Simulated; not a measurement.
# From PBEsol to G0W0: AlGaN2 (heterobilayer)

Wanted: the fundamental gap of AlGaN2 (heterobilayer) with a many-body correction, and what it costs.

Method: PBEsol, then G0W0 on it, plane waves, PAW.

**1. The starting structure**

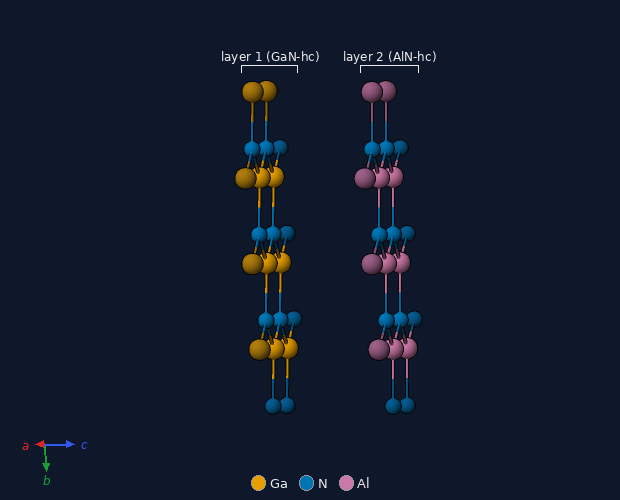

The starting structure, seen from the side, with the c axis across the page (gallium orange, nitrogen blue, aluminium pink). 2×3×1 cells are drawn. Some periodic images of atoms are drawn too.

The cell holds 4 atoms: 1 Ga, 2 N and 1 Al. Cell: a = 3.143 Å, b = 3.143 Å, c = 30.900 Å, α = 90.0°, β = 90.0°, γ = 120.0°. Regions: layer 1 (GaN-hc), 2 atoms (1 Ga and 1 N); layer 2 (AlN-hc), 2 atoms (1 Al and 1 N). Vacuum lies along c.

The structure was relaxed with PBEsol-D3(BJ). The runs that relaxed it are not among those shown. The Coulomb interaction is cut off across the vacuum.

**2. Bands along the symmetry lines**

Levels along a band path, at the cheap level, show where the edges lie and whether the meshes to come will hold them.

This step: DFT, PBEsol, plane waves, PAW; PAW set soft_1.

File input.yaml:

```yaml
crystal:
  lattice:
    - [3.1433178892, 0.0, 0.0]
    - [-1.5716589446, 2.7221931442, 0.0]
    - [0.0, 0.0, 30.9]
  atoms:
    - { symbol: Ga, position: [0.3333333333, 0.6666666667, 0.4384455053] }
    - { symbol: "N", position: [0.6666666667, 0.3333333333, 0.4377998544] }
    - { symbol: Al, position: [0.3333333333, 0.6666666667, 0.5618777573] }
    - { symbol: "N", position: [0.6666666667, 0.3333333333, 0.5622001456] }
  periodic: [true, true, false]
kpoints:
  mp_grid: { grid: [9, 9, 1] }
  band_path:
    path:
      - [0, 0, 0]
      - [0.5, 0, 0]
      - [0.3333333333333, 0.3333333333333, 0]
      - [0, 0, 0]
    npoints: 10
hamiltonian:
  xc: pbesol
  pseudopotentials: { kind: paw, paw: { folder: soft_1 }, xc_functional: pbe }
scf:
  occupations: { method: fermi_dirac, width: 0.02 }
  n_extra_bands: 5
output:
  eigenvalues: true
  write_density: true
  write_potential: true
  elf: true
  volumetric_format: npy
```

Started as:

```
$ dft run input.yaml --threads 8 --pin off --max-ram 17510MiB --backend cpu --events-out ev --progress --plain --runs-dir out
```

Numbers of over 12 decimals in the logs are rounded to 6 here.

Output:

```text
scf.n_extra_bands = 5 over 13 filled bands (N_el = 26.0): the run solves 18 bands
Engine: dft, aarch64-unknown-linux-gnu
Pseudopotentials: kind: paw
Pseudopotential: Ga, paw, valence charge 13, recommended cutoff 420 eV (normal), soft_1/Ga.paw
Pseudopotential: N, paw, valence charge 5, recommended cutoff 420 eV (normal), soft_1/N.paw
Pseudopotential: Al, paw, valence charge 3, recommended cutoff 420 eV (normal), soft_1/Al.paw
Functional definition: PBEsol
  exchange = pbesol_x
  correlation = pbesol_c
Crystal: 4 atoms, lattice volume = 264.403 Å³
Basis set: ecut = 420 eV, 5119 PW (Γ)
Bands: 18, of which v1, the nominal top of the filled ones, is band 13 counted from 1 (12 counted from 0)
Symmetry: 6 space group operations
Space group: P3m1 (ITA 156), of the structure as read, at distance tolerance 6.4e-5 Å
k-points: 12 of 81 (time reversal used)
Non-local potential: Ga, projectors of the file, l = 0: 2, l = 1: 2, l = 2: 3, l = 3: 1
Non-local potential: N, projectors of the file, l = 0: 2, l = 1: 2, l = 2: 1
Non-local potential: Al, projectors of the file, l = 0: 2, l = 1: 2, l = 2: 1
PAW form: soft (Blöchl's): semilocal exchange-correlation on the pseudo side does not see the compensation charge
PAW frozen core: Ga, regenerated for the run's functional, and the local potential with it (the file was generated under x = pbe(κ = 0.804, μ = 0.219515), c = pbe(β = 0.066725))
PAW frozen core: N, regenerated for the run's functional, and the local potential with it (the file was generated under x = pbe(κ = 0.804, μ = 0.219515), c = pbe(β = 0.066725))
PAW frozen core: Al, regenerated for the run's functional, and the local potential with it (the file was generated under x = pbe(κ = 0.804, μ = 0.219515), c = pbe(β = 0.066725))
PAW one-centre angular grid: Ga, 590 points (default); XC on 64 Gauss nodes
PAW one-centre angular grid: N, 110 points (default); XC on 64 Gauss nodes
PAW one-centre angular grid: Al, 110 points (default); XC on 64 Gauss nodes
Initial wavefunctions: pseudopotential atomic-orbital guess
Functional: x = pbesol(κ = 0.804, μ = 0.123457), c = pbesol(β = 0.046)
SCF iter   1: F=—  HF=-5032.787490 eV  |F-HF|=—  |Δ(HF+E_count)|=         —  Δρ=7.64e-2  dr2=2.08e1  ethr=3.10e-3  ⟨swp⟩=11.2  Hψ=1749  notcnv=0
preconditioner: auto → Resta (q_TF=auto, 1.854 Å⁻¹)  ε∞=1.6  [insulator: Δε(μ)=4.084 eV  Ē_g=15.213 eV  σ=0.020 eV  W_gap=1.00  n_scr=18 (ndim 8)  ℏωp=11.6 eV  f_vac=0.715  D(μ)=0.00/eV (n_scr^D=0)  ε∞_Penn≈1.6  vacuum switching on, ρ_ref=1.7e-2 e/Å³]
SCF iter   2: F=—  HF=-5027.517182 eV  |F-HF|=—  |Δ(HF+E_count)|=    5.27e0  Δρ=4.16e-2  dr2=2.92e0  ethr=3.10e-3  ⟨swp⟩=4.9  Hψ=722  notcnv=0  defer=12
SCF iter   3: F=—  HF=-5026.766134 eV  |F-HF|=—  |Δ(HF+E_count)|=   7.51e-1  Δρ=1.20e-2  dr2=2.71e-1  ethr=3.10e-3  ⟨swp⟩=3.0  Hψ=575  notcnv=0  defer=12
SCF iter   4: F=—  HF=-5026.721910 eV  |F-HF|=—  |Δ(HF+E_count)|=   4.42e-2  Δρ=4.30e-3  dr2=4.50e-2  ethr=1.04e-3  ⟨swp⟩=4.3  Hψ=517  notcnv=0  defer=12
SCF iter   5: F=—  HF=-5026.699796 eV  |F-HF|=—  |Δ(HF+E_count)|=   2.21e-2  Δρ=1.06e-3  dr2=3.03e-3  ethr=1.73e-4  ⟨swp⟩=4.2  Hψ=629  notcnv=0  defer=12
SCF iter   6: F=—  HF=-5026.698992 eV  |F-HF|=—  |Δ(HF+E_count)|=   8.03e-4  Δρ=3.00e-4  dr2=1.40e-4  ethr=1.17e-5  ⟨swp⟩=3.2  Hψ=497  notcnv=0  defer=12
SCF iter   7: F=—  HF=-5026.699044 eV  |F-HF|=—  |Δ(HF+E_count)|=   5.13e-5  Δρ=1.29e-4  dr2=6.04e-5  ethr=5.37e-7  ⟨swp⟩=3.1  Hψ=455  notcnv=0  defer=12
SCF iter   8: F=—  HF=-5026.699051 eV  |F-HF|=—  |Δ(HF+E_count)|=   7.69e-6  Δρ=2.30e-5  dr2=2.15e-6  ethr=2.32e-7  ⟨swp⟩=2.8  Hψ=392  notcnv=0  defer=12
SCF iter   9: F=—  HF=-5026.699052 eV  |F-HF|=—  |Δ(HF+E_count)|=   9.72e-7  Δρ=8.35e-6  dr2=4.91e-7  ethr=8.27e-9  ⟨swp⟩=3.0  Hψ=374  notcnv=0  defer=12
SCF iter  10: F=-5026.699052 eV  HF=-5026.699052 eV  |F-HF|=1.57e-8  |Δ(HF+E_count)|=   5.31e-8  Δρ=2.74e-6  dr2=2.13e-8  ethr=3.85e-10  ⟨swp⟩=13.1  Hψ=1393  notcnv=0
SCF 1 converged in 10 iterations: F = -5026.699052 eV  dr2 = 2.13e-8
  greatest PAW one-centre occupation: 0.996 electrons in one spin orbital (limit 2), on the Ga atom at site 0 (counted from 0), in its partial waves of l = 2
NSCF: frozen V_eff on 31 k-points
WARN: The output density's exchange-correlation potential varies sharply where the density is thin. Do not read a vacuum level from v_tot or v_xc, or from such a field of the output density. On a cell that repeats whose density bears no net charge and no dipole along the vacuum's axis use v_es (v_loc + v_h of the components); under efield.dipole_correction with no amplitude use v_es + v_field, which holds any externa [...]
SCF converged after 10 iterations
Free energy (F): -5026.699052 eV
Harris-Foulkes:  -5026.699052 eV  (|F-HF|=1.57e-8)
Internal energy: -5026.699052 eV  (E = F + TS)
E sigma→0 (E₀):  -5026.699052 eV
Fermi energy:    -4.234444 eV
--- Per-component energies (eV) ---
  E_band       = -352.987130
  E_kinetic    = 391.948223
  E_local      = -43058.958260  (includes V_loc(G=0)·N_el)
  E_nonlocal   = -9.564526
  E_hartree    = 21506.518676
  E_xc         = -216.747080
  E_vxc        = -233.527300  (∫ρ·V_xc dr)
  E_paw        = -2658.262321  (= ΣΔE_a)
  E_vpaw       = -455.926042  (= ΣTr[D̂ρ^β])
  E_aug_tail   = 0.001460  (compensation charges beyond the density's cutoff)
  E_ewald      = 19017.426459
  E_core_change = 0.938316  (= ΣΔE_core)
  E_smearing   = -0.000000  (= −TS)
  E_closure    = 0.000000  (closes the sum)
  Σ components = -5026.699052   (vs F -5026.699052, Δ=0.00e0)
--- Band table (eV; the first three rows and the last of 12) ---
  k-point 0: bands = [... 9 lower, -6.1920, -6.1920, -5.5899, -5.5899, -3.2213, -1.8707 (-1.8707°), -0.2968 (-0.3077°), -0.0028, ... 1 higher]
  k-point 1: bands = [... 9 lower, -6.8411, -6.5777, -6.2898, -5.8612, -2.6052, -1.3836 (-1.3836°), -0.1135 (-0.1204°), 0.3093, ... 1 higher]
  k-point 2: bands = [... 9 lower, -7.6998, -6.8010, -6.5276, -6.4829, -1.6515, -0.5578 (-0.5578°), 0.1261 (0.1257°), 1.1049, ... 1 higher]
  k-point 11: bands = [... 9 lower, -9.3219, -9.0795, -5.6431, -5.2615, -0.9499, 0.9587, 2.0696, 2.1437, ... 1 higher]
  ° read free of the cell's end (the report's vacuum.weakly_bound_levels)
```

Run time: 2.6 s. Hardware: 8 threads of Arm Neoverse V1, shared host; peak memory 0.63 GiB.

Reading the cycles: dr2 is the Hartree energy of the density residual (eV), the measure of convergence; HF is the Harris–Foulkes estimate of the energy, which meets the free energy F at convergence.

This step gave:

* filled bands: 13
* gap: 2.040 eV
* valence top at: K
* conduction bottom at: Γ
* least direct gap: 2.369 eV
* cell height: 30.90 Å
* thickness between outer atoms: 3.844 Å
* ionisation potential (top face): 5.257 eV
* electron affinity (top face): 3.217 eV

The gap is indirect, with the least direct gap 0.33 eV higher.

Electronic bands along the path, in eV, zero at the top of the highest nominally filled band:

| point | band 10 | band 11 | band 12 | band 13 | band 14 | band 15 | band 16 | band 17 |
| --- | --- | --- | --- | --- | --- | --- | --- | --- |
| Γ | -0.93 | -0.93 | -0.33 | -0.33 | 2.04 | 3.39 | 4.96 | 5.26 |
| M | -2.30 | -1.67 | -0.77 | -0.29 | 3.86 | 5.24 | 5.59 | 6.29 |
| K | -4.06 | -3.82 | -0.38 | 0.00 | 4.31 | 6.22 | 7.33 | 7.41 |
| Γ | -0.93 | -0.93 | -0.33 | -0.33 | 2.04 | 3.39 | 4.96 | 5.26 |

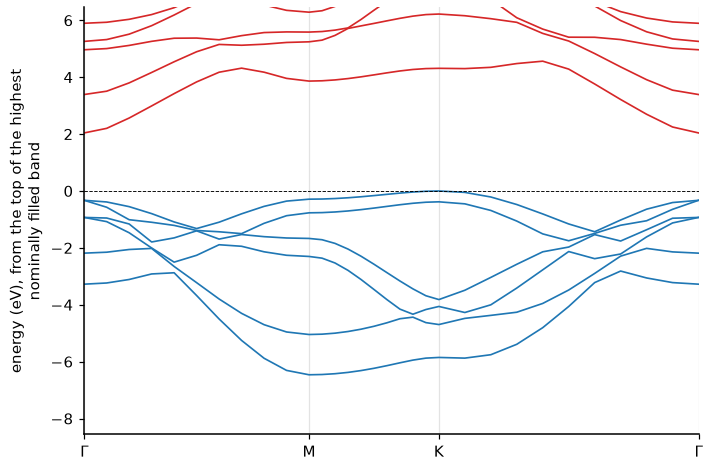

Electronic bands along the path; lines of filled and empty bands in two colours.

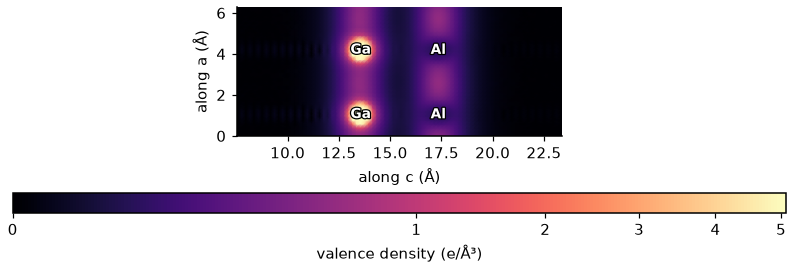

Valence density in the ca plane at fractional y = 0.667, with atoms of Ga and Al within 0.2 Å of it. It is the smooth field of the valence electrons, not physical close to the nuclei. The colour scale is stretched toward low values. The far vacuum is left out of the map.

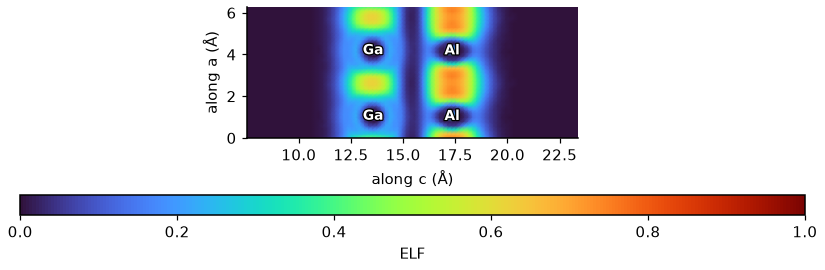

ELF in the ca plane at fractional y = 0.667, with atoms of Ga and Al within 0.2 Å of it. It is the smooth field of the valence electrons, not physical close to the nuclei. The far vacuum is left out of the map.

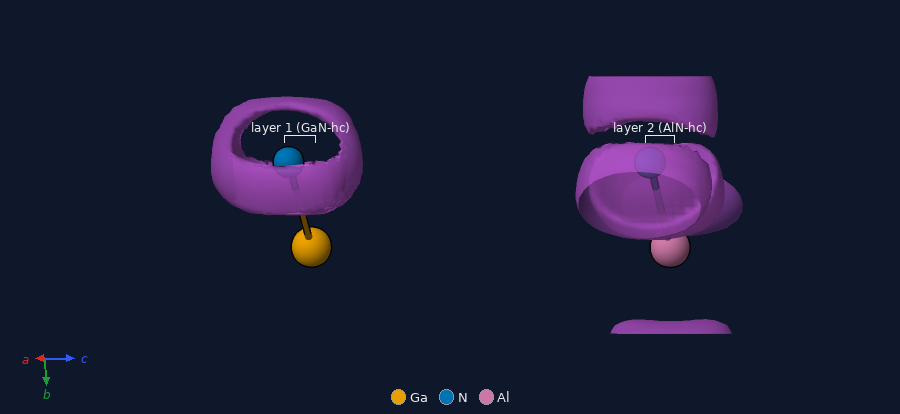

Surface of ELF = 0.81.

**3. G0W0 on the 6×6×1 mesh**

G0W0 replaces the xc potential by the self-energy, built once from these orbitals. Only a window of levels is corrected, while the sums run over the empty bands that the input names. This step takes PAW set soft_1 files.

This step: G0W0 on PBEsol, plane waves, PAW; PAW set soft_1.

input.yaml, the sections that differ from step 2:

```yaml
kpoints:
  mp_grid: { grid: [6, 6, 1] }
scf:
  occupations: { method: fixed }
  convergence: { dr2_threshold: 1.0e-10 }
gw:
  n_empty_bands: 389
  ecut_chi: 75.0
  qp_bands: [v2, c2]
  qp_kpoints: band_edges
  screening: { model: contour_deformation }
# crystal, hamiltonian: as in step 2
# output: removed
```

Output:

```text
[...]
Crystal: 4 atoms, lattice volume = 264.403 Å³
Basis set: ecut = 420 eV, 5119 PW (Γ)
Bands: 17, of which v1, the nominal top of the filled ones, is band 13 counted from 1 (12 counted from 0)
Symmetry: 6 space group operations
[...]
k-points: 7 of 36 (time reversal used)
[...]
SCF iter   1: F=—  HF=-5032.787287 eV  |F-HF|=—  |Δ(HF+E_count)|=         —  Δρ=7.66e-2  dr2=2.08e1  ethr=3.10e-3  ⟨swp⟩=6.3  Hψ=668  notcnv=0  defer=10
[...]
SCF iter  13: F=-5026.694710 eV  HF=-5026.694710 eV  |F-HF|=2.27e-11  |Δ(HF+E_count)|=  3.27e-11  Δρ=1.54e-7  dr2=6.98e-11  ethr=1.00e-12  ⟨swp⟩=3.0  Hψ=250  notcnv=0
SCF 1 converged in 13 iterations: F = -5026.694710 eV  dr2 = 6.98e-11
[...]
NSCF: frozen V_eff on 7 k-points
G₀W₀ screening: q 1/7
[... further progress lines ...]
SCF converged after 13 iterations
Free energy (F): -5026.694710 eV
[...]
Internal energy: -5026.694710 eV  (E = F + TS)
E sigma→0 (E₀):  -5026.694710 eV
Fermi energy:    -5.258047 eV
[...]
--- Band table (eV; the first three rows and the last of 7) ---
  k-point 0: bands = [... 9 lower, -6.1900, -6.1900, -5.5834, -5.5834, -3.2186, -1.8686 (-1.8686°), -0.2955, -0.0022]
  k-point 1: bands = [... 9 lower, -7.4370, -7.0438, -6.3950, -6.1456, -2.1244, -0.9670 (-0.9670°), 0.0452, 0.6688]
  k-point 2: bands = [... 9 lower, -7.1213, -6.8878, -6.7612, -6.1587, -0.9556, -0.1205, 0.1448, 1.5904]
  k-point 6: bands = [... 9 lower, -9.3202, -9.0779, -5.6400, -5.2580, -0.9481, 0.9601, 2.0712, 2.1466]
  ° read free of the cell's end (the report's vacuum.weakly_bound_levels)
--- G₀W₀: contour deformation, 6 samples at zero and on the imaginary axis and 2 off it, 36 q-points, 389 empty bands' worth ---
  eigenvalues of the whole cell's RPA ε∞ on this k-mesh (on a slab, of 1 + 4πα/V) = 1.1609, 1.9588, 1.9588; static W/v taken at q = 0 is 0.653360
  gw.qp_kpoints: band_edges: 6 of 7 stored k-points solved, in 1 pass; an edge of the gap read off the rows below is read off those points alone
    valence top: of the k-points left out ik 4 came nearest to being solved in a further pass, in band 13 (counted from 1, as in the quasiparticle table): it holds the edge there only if its correction is more favourable than any solved in that band by at least 1.149 eV; those differ by 0.173 eV
    conduction bottom: of the k-points left out ik 4 came nearest to being solved in a further pass, in band 14 (counted from 1, as in the quasiparticle table): it holds the edge there only if its correction is more favourable than any solved in that band by at least 2.195 eV; those differ by 0.168 eV
    ik  band        ε_KS         Σx   Σc(E_QP)       V_xc       Z   E_QP_lin       E_QP  E_QP is
     0    12     -5.5834   -25.2070     3.1405   -21.2070  0.7595    -6.4592    -6.4429  root
     0    13     -5.5834   -25.2070     3.1405   -21.2070  0.7595    -6.4592    -6.4429  root
     0    14     -3.2186    -7.8594    -2.8737   -11.6119  0.8082    -2.3255    -2.3399  root
     0    15     -1.8686    -6.8564    -2.9128   -10.7725  0.8095    -0.8475    -0.8653  root
     1    12     -6.3950   -21.9120     3.3809   -17.5231  0.7475    -7.4295    -7.4030  root
     1    13     -6.1456   -24.4262     3.2276   -20.3223  0.7554    -7.0402    -7.0220  root
     1    14     -2.1244    -7.5354    -2.8291   -11.2520  0.8026    -1.2210    -1.2370  root
     1    15     -0.9670    -6.2352    -2.7062    -9.8715  0.8107    -0.0178    -0.0369  root
     2    12     -6.7612   -21.8280     3.4684   -17.2984  0.7444    -7.8534    -7.8224  root
     2    13     -6.1587   -19.0035     3.0076   -14.9633  0.7393    -7.2227    -7.1913  root
     2    14     -0.9556    -7.3908    -3.3693   -11.7570  0.7860     0.0650     0.0414  root
     2    15     -0.1205    -6.3478    -3.2492   -10.5707  0.7975     0.8769     0.8532  root
     3    12     -6.0266   -19.5569     3.0834   -15.4759  0.7376    -7.0537    -7.0242  root
     3    13     -5.5472   -20.0721     2.9922   -16.1479  0.7418    -6.5020    -6.4792  root
     3    14     -1.3966    -5.2547    -3.3472    -9.4313  0.8029    -0.5525    -0.5672  root
     3    15     -0.0149    -7.8737    -3.7271   -12.7251  0.7963     1.1420     1.1093  root
     5    12     -6.0938   -19.3033     3.0435   -15.2546  0.7380    -7.1294    -7.0989  root
     5    13     -5.5804   -19.9538     2.9768   -16.0374  0.7420    -6.5434    -6.5201  root
     5    14     -1.0001    -5.8767    -3.4118   -10.1861  0.7935    -0.0840    -0.1025  root
     5    15      0.6374    -5.1339    -3.4746    -9.5961  0.7886     1.6531     1.6250  root
     6    12     -5.6400   -20.0545     3.0339   -16.0589  0.7400    -6.6271    -6.6016  root
     6    13     -5.2580   -20.6750     2.9919   -16.8119  0.7423    -6.1482    -6.1293  root
     6    14     -0.9481    -5.1329    -3.6207    -9.6228  0.7954    -0.0613    -0.0790  root
     6    15      0.9601    -4.9373    -3.8137    -9.7467  0.7786     1.9890     1.9558  root
```

Run time: 82 s. Hardware: 8 threads; peak memory 5 GiB.

Numbers from this step:

```
bands summed                                 : 402
plane waves in the screening matrix          : 379
q-points in the mesh                         : 36
G0W0 gap on the mesh                         : 3.789 eV
k of the valence top                         : 0.3333, 0.3333, 0
k of the conduction bottom                   : 0, 0, 0
starting gap on the mesh                     : 2.039 eV
Z at the valence top                         : 0.7423
Z at the conduction bottom                   : 0.8082
least direct G0W0 gap on the computed points : 4.103 eV
```

The gap on the mesh goes from 2.04 eV to 3.79 eV, a correction of +1.75 eV. Between the two edge states, bare exchange in place of the xc potential would open the gap by 7.62 eV, and correlation takes back 5.87 eV.

(Part 1 of 2 ends here.)

[Paths, hosts, dates, memory and timing lines, banners, echoed tables and standing remarks are left out of the program output.]

[Logs are printed without paths, hosts, clocks, repeated set-up lines and the standing remarks that a program may print on its own settings, such as how far it seeks lower states.]

[Runs of the session that timed out or met a known fault of the program may be left out.]

[Cells called generated may have been cut or substituted from an entry of the Crystallography Open Database or the Materials Project.]

[Hosts, paths, dates, database ids (printed as entryN), source tags and the programs' standing remarks are cut or masked in the printed files.]
